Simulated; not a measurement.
# Quasiparticle gap of AlN (honeycomb bilayer)

Wanted: the fundamental gap of AlN (honeycomb bilayer) with a many-body correction, and what it costs.

Program: an electronic-structure code. Level of theory: PBE, then G0W0 on it, plane waves, PAW. Results are calculated unless marked as measured.

## Step 1: Starting point

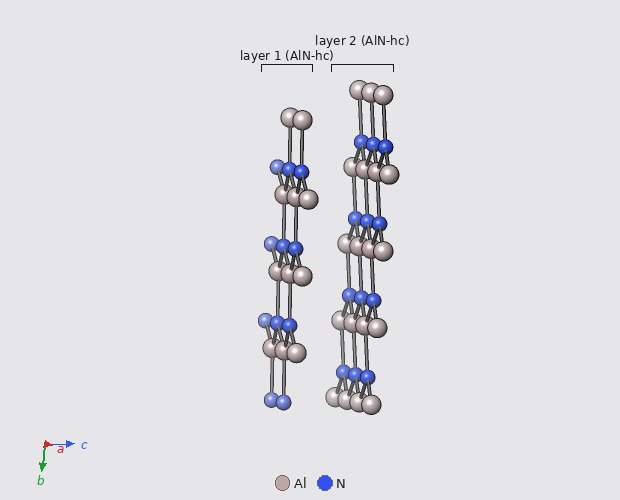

The cell as given, from the side, with the c axis across the page (aluminium light grey, nitrogen blue). 2×3×1 cells are drawn. Some periodic images of atoms are drawn too.

The cell holds 4 atoms: 2 Al and 2 N. Cell: a = 3.133 Å, b = 3.133 Å, c = 28.700 Å, α = 90.0°, β = 90.0°, γ = 120.0°. Regions: layer 1 (AlN-hc), 2 atoms (1 Al and 1 N); layer 2 (AlN-hc), 2 atoms (1 Al and 1 N). Vacuum lies along c.

The structure was relaxed with PBE-D3(BJ). The runs that relaxed it are not among those shown. The Coulomb interaction is cut off across the vacuum.

## Step 2: The PBE band structure

Levels along a band path, at the cheap level, show where the edges lie and whether the meshes to come will hold them.

This step: DFT, PBE, plane waves, PAW; PAW set soft_1.

input.yaml

```yaml
crystal:
  lattice:
    - [3.1334358413, 0.0, 0.0]
    - [-1.5667179207, 2.7136350397, 0.0]
    - [0.0, 0.0, 28.7]
  atoms:
    - { symbol: Al, position: [0.3333333333, 0.6666666667, 0.4535236437] }
    - { symbol: "N", position: [0.6666666667, 0.3333333333, 0.4522957328] }
    - { symbol: Al, position: [0.6666666667, 0.3333333333, 0.5449630807] }
    - { symbol: "N", position: [0.0, 0.0, 0.5477042672] }
  periodic: [true, true, false]
kpoints:
  mp_grid: { grid: [9, 9, 1] }
  band_path:
    path:
      - [0, 0, 0]
      - [0.5, 0, 0]
      - [0.3333333333333, 0.3333333333333, 0]
      - [0, 0, 0]
    npoints: 10
hamiltonian:
  xc: pbe
  pseudopotentials: { kind: paw, paw: { folder: soft_1 } }
scf:
  occupations: { method: fermi_dirac, width: 0.02 }
  n_extra_bands: 5
output:
  eigenvalues: true
  write_density: true
  write_potential: true
  elf: true
  volumetric_format: npy
```

Started as:

```console
$ dft run input.yaml --threads 4 --pin off --max-ram 17510MiB --backend cpu --events-out ev --progress --plain --runs-dir out
```

Numbers of over 12 decimals in the logs are rounded to 6 here.

What it wrote:

```text
scf.n_extra_bands = 5 over 8 filled bands (N_el = 16.0): the run solves 13 bands
Engine: dft, aarch64-unknown-linux-gnu
Pseudopotentials: kind: paw
Pseudopotential: Al, paw, valence charge 3, recommended cutoff 420 eV (normal), soft_1/Al.paw
Pseudopotential: N, paw, valence charge 5, recommended cutoff 420 eV (normal), soft_1/N.paw
Functional definition: PBE
  parameter kappa = 0.804
  parameter beta = 0.066725
  exchange = pbe_x(kappa = kappa, mu = beta*pi^2/3)
  correlation = pbe_c(beta = beta)
Crystal: 4 atoms, lattice volume = 244.036 Å³
Basis set: ecut = 420 eV, 4727 PW (Γ)
Bands: 13, of which v1, the nominal top of the filled ones, is band 8 counted from 1 (7 counted from 0)
Symmetry: 6 space group operations
Space group: P3m1 (ITA 156), of the structure as read, at distance tolerance 6.2e-5 Å
k-points: 12 of 81 (time reversal used)
Non-local potential: Al, projectors of the file, l = 0: 2, l = 1: 2, l = 2: 1
Non-local potential: N, projectors of the file, l = 0: 2, l = 1: 2, l = 2: 1
PAW form: soft (Blöchl's): semilocal exchange-correlation on the pseudo side does not see the compensation charge
PAW one-centre angular grid: Al, 110 points (default); XC on 64 Gauss nodes
PAW one-centre angular grid: N, 110 points (default); XC on 64 Gauss nodes
Initial density: superposition of atomic densities (neutral atoms: chi_scale 0, normalization atom)
Initial wavefunctions: pseudopotential atomic-orbital guess
Functional: x = pbe(κ = 0.804, μ = 0.219515), c = pbe(β = 0.066725)
SCF iter   1: F=—  HF=-1853.142205 eV  |F-HF|=—  |Δ(HF+E_count)|=         —  Δρ=8.18e-2  dr2=2.16e1  ethr=3.10e-3  ⟨swp⟩=12.4  Hψ=1672  notcnv=0
preconditioner: auto → none  [insulator: Δε(μ)=5.202 eV  Ē_g=14.147 eV  σ=0.020 eV  W_gap=1.00  n_scr=14 (ndim 8)  ℏωp=9.5 eV  f_vac=0.719  D(μ)=0.00/eV (n_scr^D=0)  ε∞_Penn≈1.5]
SCF iter   2: F=—  HF=-1848.051117 eV  |F-HF|=—  |Δ(HF+E_count)|=    5.09e0  Δρ=5.31e-2  dr2=5.38e0  ethr=3.10e-3  ⟨swp⟩=5.9  Hψ=682  notcnv=0  defer=12
SCF iter   3: F=—  HF=-1846.706156 eV  |F-HF|=—  |Δ(HF+E_count)|=    1.34e0  Δρ=1.30e-2  dr2=5.07e-1  ethr=3.10e-3  ⟨swp⟩=4.2  Hψ=487  notcnv=0  defer=12
SCF iter   4: F=—  HF=-1846.717031 eV  |F-HF|=—  |Δ(HF+E_count)|=   1.09e-2  Δρ=8.38e-3  dr2=6.67e-1  ethr=3.10e-3  ⟨swp⟩=4.7  Hψ=418  notcnv=0  defer=12
SCF iter   5: F=—  HF=-1846.620390 eV  |F-HF|=—  |Δ(HF+E_count)|=   9.66e-2  Δρ=2.43e-3  dr2=1.14e-1  ethr=3.10e-3  ⟨swp⟩=2.1  Hψ=289  notcnv=0  defer=12
SCF iter   6: F=—  HF=-1846.601084 eV  |F-HF|=—  |Δ(HF+E_count)|=   1.93e-2  Δρ=1.00e-3  dr2=1.75e-2  ethr=7.14e-4  ⟨swp⟩=3.9  Hψ=304  notcnv=0  defer=12
SCF iter   7: F=—  HF=-1846.598512 eV  |F-HF|=—  |Δ(HF+E_count)|=   2.57e-3  Δρ=4.16e-4  dr2=1.37e-3  ethr=1.09e-4  ⟨swp⟩=4.0  Hψ=418  notcnv=0  defer=12
SCF iter   8: F=—  HF=-1846.598255 eV  |F-HF|=—  |Δ(HF+E_count)|=   2.57e-4  Δρ=1.73e-4  dr2=2.42e-4  ethr=8.58e-6  ⟨swp⟩=3.2  Hψ=308  notcnv=0  defer=12
SCF iter   9: F=—  HF=-1846.598209 eV  |F-HF|=—  |Δ(HF+E_count)|=   4.66e-5  Δρ=3.89e-5  dr2=5.49e-6  ethr=1.51e-6  ⟨swp⟩=2.7  Hψ=252  notcnv=0  defer=12
SCF iter  10: F=—  HF=-1846.598214 eV  |F-HF|=—  |Δ(HF+E_count)|=   5.35e-6  Δρ=1.07e-5  dr2=1.30e-7  ethr=3.43e-8  ⟨swp⟩=2.6  Hψ=283  notcnv=0  defer=12
SCF iter  11: F=-1846.598214 eV  HF=-1846.598214 eV  |F-HF|=2.13e-8  |Δ(HF+E_count)|=   8.32e-8  Δρ=3.51e-6  dr2=3.19e-8  ethr=6.25e-10  ⟨swp⟩=13.9  Hψ=1210  notcnv=0
SCF 1 converged in 11 iterations: F = -1846.598214 eV  dr2 = 3.19e-8
  greatest PAW one-centre occupation: 0.793 electrons in one spin orbital (limit 2), on the N atom at site 1 (counted from 0), in its partial waves of l = 0
NSCF: frozen V_eff on 31 k-points
WARN: The output density's exchange-correlation potential varies sharply where the density is thin. Do not read a vacuum level from v_tot or v_xc, or from such a field of the output density. On a cell that repeats whose density bears no net charge and no dipole along the vacuum's axis use v_es (v_loc + v_h of the components); under efield.dipole_correction with no amplitude use v_es + v_field, which holds any externa [...]
SCF converged after 11 iterations
Free energy (F): -1846.598214 eV
Harris-Foulkes:  -1846.598214 eV  (|F-HF|=2.13e-8)
Internal energy: -1846.598214 eV  (E = F + TS)
E sigma→0 (E₀):  -1846.598214 eV
Fermi energy:    -3.998282 eV
--- Per-component energies (eV) ---
  E_band       = -166.769398
  E_kinetic    = 307.756211
  E_local      = -15529.551223  (includes V_loc(G=0)·N_el)
  E_nonlocal   = 90.103318
  E_hartree    = 7611.764498
  E_xc         = -195.575351
  E_vxc        = -210.431414  (∫ρ·V_xc dr)
  E_paw        = -1195.720373  (= ΣΔE_a)
  E_vpaw       = -48.177731  (= ΣTr[D̂ρ^β])
  E_aug_tail   = 0.001742  (compensation charges beyond the density's cutoff)
  E_ewald      = 7064.622965
  E_smearing   = -0.000000  (= −TS)
  E_closure    = -0.000000  (closes the sum)
  Σ components = -1846.598214   (vs F -1846.598214, Δ=0.00e0)
--- Band table (eV; the first three rows and the last of 12) ---
  k-point 0: bands = [... 4 lower, -6.7531, -6.4758, -5.9961, -5.9961, -2.6946, -0.9546 (-0.9574°), -0.2196, 0.3667, ... 1 higher]
  k-point 1: bands = [... 4 lower, -6.8578, -6.6672, -6.1877, -6.0873, -2.2065 (-2.2065°), -0.7133 (-0.7156°), 0.0368, 0.6025, ... 1 higher]
  k-point 2: bands = [... 4 lower, -7.7167, -7.1060, -6.3058, -5.8699, -1.2987 (-1.2987°), -0.1951 (-0.1955°), 0.6375, 1.0303, ... 1 higher]
  k-point 11: bands = [... 4 lower, -9.2715, -8.8077, -6.2681, -5.3487, -0.6420, 1.4498, 1.7829, 2.7757, ... 1 higher]
  ° read free of the cell's end (the report's vacuum.weakly_bound_levels)
```

The job ended after 3.3 s (4 threads of Arm Neoverse V1, shared host; peak memory 0.42 GiB; 12 s of CPU time).

Numbers from this step:

| Item | Value |
| --- | --- |
| filled bands | 8 |
| gap | 2.641 eV |
| valence top at | k = (0.267, 0.267, 0.000) |
| conduction bottom at | Γ |
| least direct gap | 3.302 eV |
| cell height | 28.70 Å |
| thickness between outer atoms | 2.738 Å |
| ionisation potential (top face) | 5.808 eV |
| electron affinity (top face) | 3.168 eV |

The gap is indirect, with the least direct gap 0.66 eV higher.

Electronic bands along the path, in eV, zero at the top of the highest nominally filled band; v1 is the highest filled band, c1 the lowest empty one:

| point | v4 | v3 | v2 | v1 | c1 | c2 | c3 | c4 |
| --- | --- | --- | --- | --- | --- | --- | --- | --- |
| Γ | -1.42 | -1.14 | -0.66 | -0.66 | 2.64 | 4.38 | 5.12 | 5.70 |
| M | -2.21 | -1.41 | -1.36 | -0.18 | 4.04 | 5.37 | 6.76 | 7.02 |
| K | -3.94 | -3.47 | -0.93 | -0.01 | 4.69 | 6.78 | 7.12 | 8.11 |
| Γ | -1.42 | -1.14 | -0.66 | -0.66 | 2.64 | 4.38 | 5.12 | 5.70 |

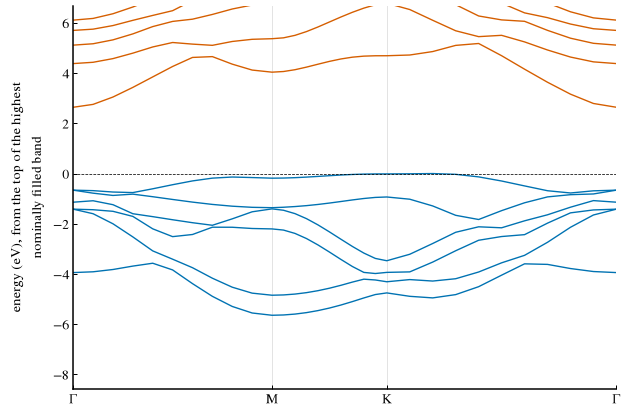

Electronic bands along the path; lines of filled and empty bands in two colours.

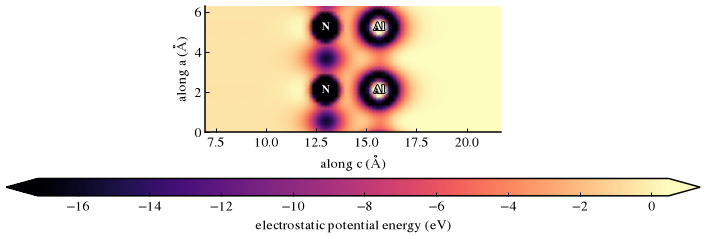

Electrostatic potential energy in the ca plane at fractional y = 0.333, with atoms of N and Al within 0.2 Å of it. With pseudopotentials it is smooth inside the atoms' cores, unlike the true potential. The far vacuum is left out of the map.

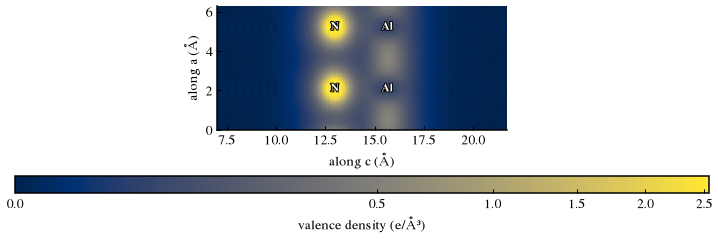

Valence density in the ca plane at fractional y = 0.333, with atoms of N and Al within 0.2 Å of it. It is the smooth field of the valence electrons, not physical close to the nuclei. The colour scale is stretched toward low values. The far vacuum is left out of the map.

## Step 3: One-shot GW

G0W0 replaces the xc potential by the self-energy, built once from these orbitals. Only a window of levels is corrected, while the sums run over the empty bands that the input names. This step takes PAW set soft_1 files.

This step: G0W0 on PBE, plane waves, PAW; PAW set soft_1.

input.yaml, the sections that differ from step 2:

```yaml
kpoints:
  mp_grid: { grid: [6, 6, 1] }
scf:
  occupations: { method: fixed }
  convergence: { dr2_threshold: 1.0e-10 }
gw:
  n_empty_bands: 359
  ecut_chi: 75.0
  qp_bands: [v2, c2]
  qp_kpoints: band_edges
  screening: { model: contour_deformation }
# crystal, hamiltonian: as in step 2
# output: removed
```

What it wrote:

```text
[...]
Crystal: 4 atoms, lattice volume = 244.036 Å³
Basis set: ecut = 420 eV, 4727 PW (Γ)
Bands: 12, of which v1, the nominal top of the filled ones, is band 8 counted from 1 (7 counted from 0)
[... 1 set-up line as in the run before ...]
[...]
k-points: 7 of 36 (time reversal used)
[...]
SCF iter   1: F=—  HF=-1853.142239 eV  |F-HF|=—  |Δ(HF+E_count)|=         —  Δρ=8.18e-2  dr2=2.17e1  ethr=3.10e-3  ⟨swp⟩=7.0  Hψ=626  notcnv=0  defer=14
[...]
SCF iter  15: F=-1846.596737 eV  HF=-1846.596737 eV  |F-HF|=4.55e-13  |Δ(HF+E_count)|=  2.64e-11  Δρ=4.29e-8  dr2=5.89e-12  ethr=1.00e-12  ⟨swp⟩=2.0  Hψ=147  notcnv=0
SCF 1 converged in 15 iterations: F = -1846.596737 eV  dr2 = 5.89e-12
[...]
NSCF: frozen V_eff on 7 k-points
G₀W₀ screening: q 1/7
[... further progress lines ...]
SCF converged after 15 iterations
Free energy (F): -1846.596737 eV
[...]
Internal energy: -1846.596737 eV  (E = F + TS)
E sigma→0 (E₀):  -1846.596737 eV
Fermi energy:    -5.347145 eV
[...]
--- Band table (eV; the first three rows and the last of 7) ---
  k-point 0: bands = [... 4 lower, -6.7518, -6.4746, -5.9941, -5.9941, -2.6938, -0.9540 (-0.9569°), -0.2193, 0.3670]
  k-point 1: bands = [... 4 lower, -7.2093, -6.9708, -6.1855, -6.0437, -1.7648 (-1.7648°), -0.4563 (-0.4577°), 0.3223, 0.8407]
  k-point 2: bands = [... 4 lower, -7.5774, -7.3620, -6.5335, -5.5466, -0.6192, -0.2560, 0.9331, 1.8747]
  k-point 6: bands = [... 4 lower, -9.2699, -8.8061, -6.2670, -5.3471, -0.6411, 1.4507, 1.7837, 2.7762]
  ° read free of the cell's end (the report's vacuum.weakly_bound_levels)
--- G₀W₀: contour deformation, 6 samples at zero and on the imaginary axis and 2 off it, 36 q-points, 359 empty bands' worth ---
  eigenvalues of the whole cell's RPA ε∞ on this k-mesh (on a slab, of 1 + 4πα/V) = 1.1649, 1.7367, 1.7367; static W/v taken at q = 0 is 0.703806
  bands read: the sum over 367 bands ends inside a degenerate multiplet in 1 slot, whose members it reads at an even weight; the widest, k=0: bands 367 to 368 (counted from 1) at 1/2 each
  gw.qp_kpoints: band_edges: 7 of 7 stored k-points solved, in 1 pass; an edge of the gap read off the rows below is read off those points alone
    ik  band        ε_KS         Σx   Σc(E_QP)       V_xc       Z   E_QP_lin       E_QP  E_QP is
     0     7     -5.9941   -22.0436     3.3702   -17.7606  0.7590    -6.9215    -6.9068  root
     0     8     -5.9941   -22.0436     3.3702   -17.7606  0.7590    -6.9215    -6.9068  root
     0     9     -2.6938    -6.2887    -2.6294    -9.7781  0.8295    -1.8253    -1.8338  root
     0    10     -0.9540    -3.7883    -1.8052    -6.2847  0.8620    -0.2569    -0.2629  root
     1     7     -6.1855   -21.9985     3.4050   -17.6486  0.7577    -7.1466    -7.1303  root
     1     8     -6.0437   -18.5790     2.8094   -14.6954  0.7591    -7.1415    -7.1179  root
     1     9     -1.7648    -5.9124    -2.5341    -9.3316  0.8286    -0.8697    -0.8797  root
     1    10     -0.4563    -4.2258    -2.0979    -7.1006  0.8476     0.3294     0.3207  root
     2     7     -6.5335   -21.9436     3.4782   -17.4660  0.7552    -7.5522    -7.5330  root
     2     8     -5.5466   -19.2499     2.8132   -15.4450  0.7583    -6.5572    -6.5383  root
     2     9     -0.6192    -5.4940    -3.1650    -9.6366  0.8152     0.3731     0.3584  root
     2    10     -0.2560    -5.9348    -3.2882   -10.2541  0.8094     0.7925     0.7750  root
     3     7     -6.6930   -21.9261     3.5128   -17.3908  0.7540    -7.7360    -7.7154  root
     3     8     -5.5176   -19.1816     2.8393   -15.3519  0.7554    -6.5274    -6.5079  root
     3     9     -1.2958    -5.8925    -3.3807   -10.2319  0.8138    -0.3248    -0.3371  root
     3    10      0.0372    -5.3523    -3.4764    -9.8611  0.8114     1.0878     1.0695  root
     4     7     -6.8106   -21.5180     3.4762   -17.0072  0.7526    -7.8673    -7.8452  root
     4     8     -5.6304   -19.1104     2.8012   -15.3016  0.7592    -6.6575    -6.6380  root
     4     9     -0.6400    -4.8960    -2.6796    -8.4729  0.8255     0.2699     0.2573  root
     4    10      0.1719    -6.2750    -3.1685   -10.5094  0.8057     1.2579     1.2376  root
     5     7     -6.7701   -19.0917     3.0073   -14.9816  0.7535    -7.9004    -7.8728  root
     5     8     -5.3804   -19.5835     2.8588   -15.7651  0.7564    -6.3575    -6.3399  root
     5     9     -0.6455    -6.0875    -3.4645   -10.5659  0.8056     0.3839     0.3684  root
     5    10      0.5085    -5.1713    -3.3928    -9.5788  0.8040     1.5424     1.5231  root
     6     7     -6.2670   -19.6152     2.8695   -15.7219  0.7606    -7.3097    -7.2907  root
     6     8     -5.3471   -19.5987     2.9290   -15.7024  0.7535    -6.3329    -6.3144  root
     6     9     -0.6411    -5.5649    -3.6214   -10.1597  0.8054     0.3468     0.3322  root
     6    10      1.4507    -5.1728    -3.7559    -9.9545  0.8001     2.4981     2.4764  root
```

It took 1.7 min on 4 threads; peak memory 2.7 GiB.

Numbers from this step:

```
bands summed                                 : 367
plane waves in the screening matrix          : 353
q-points in the mesh                         : 36
G0W0 gap on the mesh                         : 4.481 eV
k of the valence top                         : 0.3333, 0.3333, 0
k of the conduction bottom                   : 0, 0, 0
starting gap on the mesh                     : 2.653 eV
Z at the valence top                         : 0.7535
Z at the conduction bottom                   : 0.8295
least direct G0W0 gap on the computed points : 5.073 eV
```

The gap on the mesh goes from 2.65 eV to 4.48 eV, a correction of +1.83 eV. Between the two edge states, bare exchange in place of the xc potential would open the gap by 7.39 eV, and correlation takes back 5.56 eV.

Limits: finite bands, cutoff and mesh; coarse mesh for a sheet. v1 is the top filled band, c1 the lowest empty one. The levels before and after the correction (eV, zero at the valence-band top of each column):

|  | conduction bottom | valence top |
| --- | --- | --- |
| Kohn-Sham | 2.65 | 0.00 |
| G0W0 | 4.48 | 0.00 |

|  | level | occupation | energy (eV) |
| --- | --- | --- | --- |
| Kohn-Sham | Γ v2-v1 | 2 | -0.647 |
| Kohn-Sham | Γ c1 | 0 | 2.653 |
| Kohn-Sham | Γ c2 | 0 | 4.393 |
| Kohn-Sham | (0.333 0.333 0) v2 | 2 | -0.920 |
| Kohn-Sham | (0.333 0.333 0) v1 | 2 | 0.000 |
| Kohn-Sham | (0.333 0.333 0) c1 | 0 | 4.706 |
| Kohn-Sham | (0.333 0.333 0) c2 | 0 | 6.798 |
| G0W0 | Γ v2-v1 | 2 | -0.592 |
| G0W0 | Γ c1 | 0 | 4.481 |
| G0W0 | Γ c2 | 0 | 6.052 |
| G0W0 | (0.333 0.333 0) v2 | 2 | -0.976 |
| G0W0 | (0.333 0.333 0) v1 | 2 | 0.000 |
| G0W0 | (0.333 0.333 0) c1 | 0 | 6.647 |
| G0W0 | (0.333 0.333 0) c2 | 0 | 8.791 |

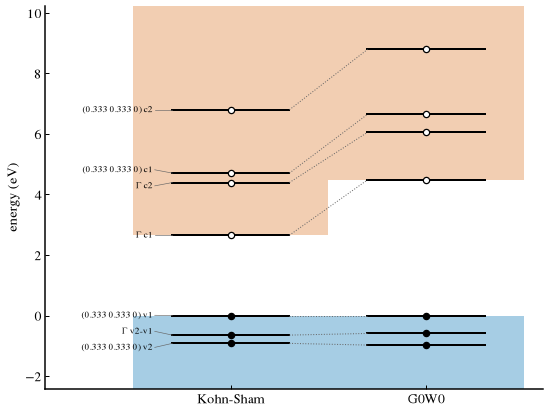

Levels before and after the correction. Shaded: valence and conduction bands. Filled marks are occupied levels, open marks empty ones.

How the two edges are built up, in eV (the quasiparticle level is the starting level plus Σx plus Σc less Vxc):

| run | edge | start | Σx | Σc | Vxc | Z | QP |
| --- | --- | --- | --- | --- | --- | --- | --- |
| G0W0 | valence top | -5.35 | -19.60 | 2.93 | -15.70 | 0.75 | -6.31 |
| G0W0 | conduction bottom | -2.69 | -6.29 | -2.63 | -9.78 | 0.83 | -1.83 |

The mesh misses an edge: the PBE gap is 2.65 eV on it and 2.64 eV over path and its own mesh together. Taking the shift of +1.83 eV as rigid gives 4.47 eV for the zone.

## Step 4: Summary of results

| Quantity | Value |
| --- | --- |
| PBE gap | 2.64 eV, indirect |
| G0W0 gap on the mesh | 4.48 eV, from k = (0.333, 0.333, 0.000) to k = Γ |
| G0W0 gap over the zone (rigid shift) | 4.47 eV |
| GW settings | 6×6×1 mesh, 359 empty bands, screening to 75 eV, PAW set soft_1 files |
| known limits | not at the basis limit; coarse mesh for a sheet |

**Reading.** The correction moves the gap on the mesh from 2.65 eV to 4.48 eV (+1.83 eV): the valence edge shifts by −0.97 eV and the conduction edge by +0.86 eV on the run's own scale; in a sheet such absolute shifts are far from their band limit. Z is 0.75 and 0.83 at the edges, as usual for well-defined quasiparticles. The GW step took 1.7 min, about 30 times the 3.3 s of the PBE step. The run is at finite bands, cutoff and mesh; with a second rung (153 bands and 41 eV gave 4.25 eV, 367 bands and 75 eV 4.48 eV), a line in one over the bands estimates the limit at 4.64 eV on this mesh. The mesh in the plane is coarse for a sheet; gap and any exciton binding can still move on denser ones.

[Paths, hosts, dates, memory and timing lines, banners, echoed tables and standing remarks are left out of the program output.]

[Logs are printed without paths, hosts, clocks, repeated set-up lines and the standing remarks that a program may print on its own settings, such as how far it seeks lower states.]

[Runs of the session that timed out or met a known fault of the program may be left out.]

[Cells called generated may have been cut or substituted from an entry of the Crystallography Open Database or the Materials Project.]

[Hosts, paths, dates, database ids (printed as entryN), source tags and the programs' standing remarks are cut or masked in the printed files.]
